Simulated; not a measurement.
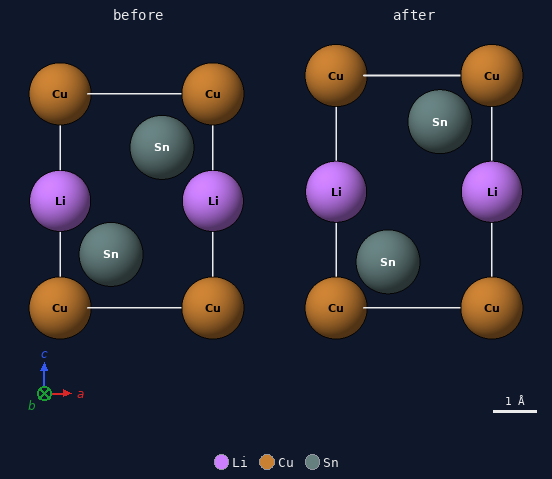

The structure of solid LiCuSn$_{2}$ (a generated structure, set up in P-3m1) before (left) and after (right) a relaxation, at one scale.

Style: spheres-only. Shown: the cell of the calculation, along the b axis.

Theory: DFT PBE, scalar-relativistic, plane waves, PAW. Set-up: plane-wave cutoff 420 eV; k-point mesh 12 × 12 × 8; occupations gaussian; smearing width 0.1 eV; no spin polarisation; cell and atoms relaxed; force threshold 0.005 eV/Å; at most 80 steps.

Describe what moved and what it gained.

The energy falls by 60.4 meV per atom in 6 accepted moves (8 points after the start). Largest force component: 0.64 eV/Å at the start, 0.00014 eV/Å at the end. Pressure: 2.80 GPa at the start and 0.01 GPa at the end. The SCF was repeated twice at an unchanged geometry on a basis and grid sized afresh for the cell, which shifted the energy by 0.9 meV per atom at most. The largest moves relative to the cell, 0.28 Å, are those of Sn atoms. Li and Cu stay in place. The drawn cell changes as follows: a = b 4.165 → 4.246 Å (+1.9 %), c 5.056 → 5.489 Å (+8.6 %); the volume changes by +12.8 %. Some distances before and after: Li–Sn 2.717 → 2.958 Å, Cu–Li 2.528 → 2.744 Å, Cu–Sn 2.717 → 2.682 Å. Bond angles that change, for instance: Li–Sn–Li 100.1° → 91.7°, Cu–Sn–Cu 100.1° → 104.6°, Li–Sn–Cu 55.5° → 58.0°. The space group stays P-3m1 (No. 164).

A run of the PBE cell relaxation behind this (4 atoms in its input) took 83 s of wall time on one thread (processor not recorded). The program was a development build.
